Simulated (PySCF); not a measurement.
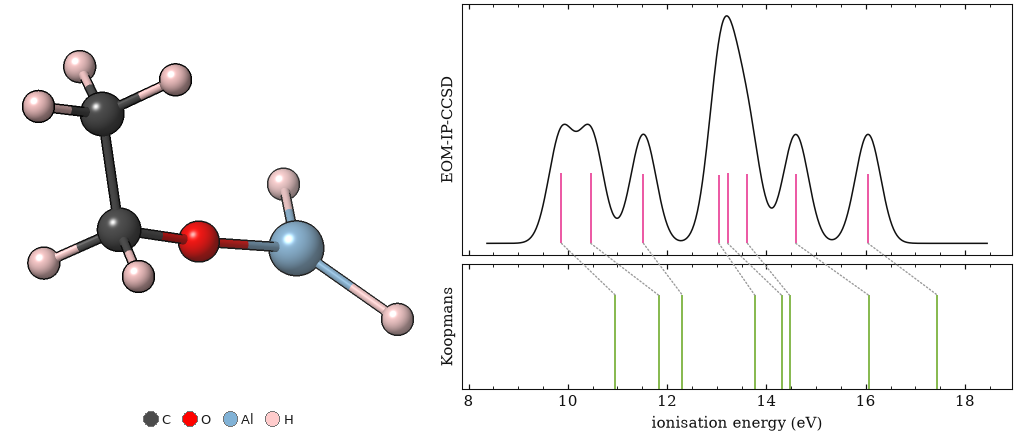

Valence photoelectron lines of C₂H₇AlO, SMILES CC[O][AlH2], singlet: vertical EOM-IP-CCSD/aug-cc-pVDZ (frozen core, PySCF, at a PBE0-D3(BJ)/def2-SVP geometry (no frequency check); 8 lines, one for each of the 8 highest orbitals, so a line of a deeper orbital can be missing among them) above, Hartree-Fock orbital energies with the sign turned below, non-relativistic; dotted lines join each line to its leading orbital. Stick heights are one-hole weights (summed over degenerate lines), not cross-sections; Gaussian width 0.60 eV.

Do correlation and relaxation change the order of the lines?

Answer. Not among these holes, which come in the order of the orbitals, HOMO, HOMO−1, HOMO−2, HOMO−3, HOMO−4, HOMO−5, HOMO−6, HOMO−7.

List the lines.

Answer.
```csv
hole,EOM-IP-CCSD (eV),Koopmans (eV),one-hole weight
HOMO,9.87,10.96,0.95
HOMO-1,10.46,11.83,0.95
HOMO-2,11.52,12.31,0.95
HOMO-3,13.04,13.77,0.93
HOMO-4,13.22,14.30,0.96
HOMO-5,13.62,14.47,0.95
HOMO-6,14.59,16.06,0.94
HOMO-7,16.05,17.45,0.95
```

Known limits of this run: small basis, so the lines can lie some tenths of an eV too low; one conformer of a flexible molecule.

The PySCF run behind this (11 atoms in its input) took 4.7 min of wall time on one thread (processor not recorded).
